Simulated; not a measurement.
# Breaking a chain at one bond: linear W chain

Runs of a linear W chain, by PBE; each point is a run of its own. Spin–orbit coupling is left out. Both spins are treated alike. The vertical scale is logarithmic.

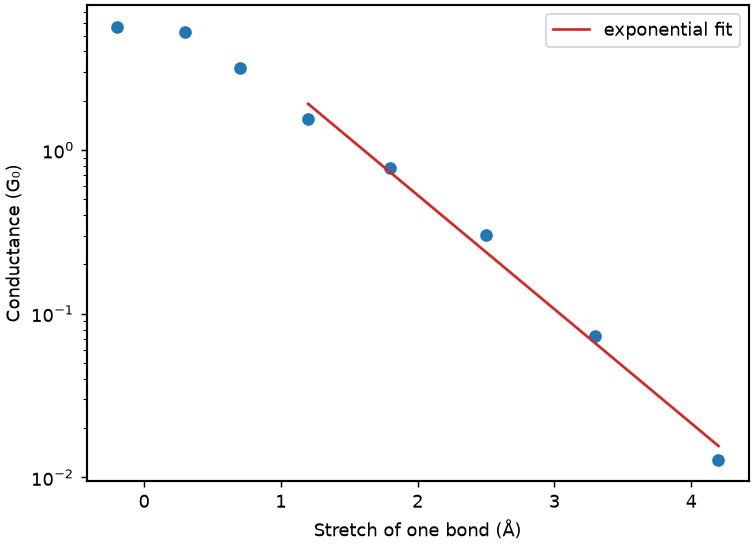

With the bond near its usual length the chain conducts 5.64 G₀; stretched by 4.2 Å it has 0.013 G₀ left. Beyond 0.9 Å of stretch the conductance falls by a factor e for every 0.62 Å, which is a decay of β = 1.60 per Å.

| Stretch of one bond (Å) | Conductance (G₀) |
| --- | --- |
| −0.2 | 5.64 |
| 0.3 | 5.24 |
| 0.7 | 3.17 |
| 1.2 | 1.54 |
| 1.8 | 0.777 |
| 2.5 | 0.302 |
| 3.3 | 0.0736 |
| 4.2 | 0.0128 |

Values given without a source come from calculations.

Measured cost of this study's runs, whether or not they are used above (SCF, transmission and DOS, PBE, W, 12 atoms, cutoff 420 eV), all on 4 threads of Arm Neoverse V1, shared host:

| k-mesh | runs | wall time |
| --- | --- | --- |
| 1×1×5 | 5 | 43 to 59 s each |
| 1×1×4 | 3 | 61 to 63 s each |
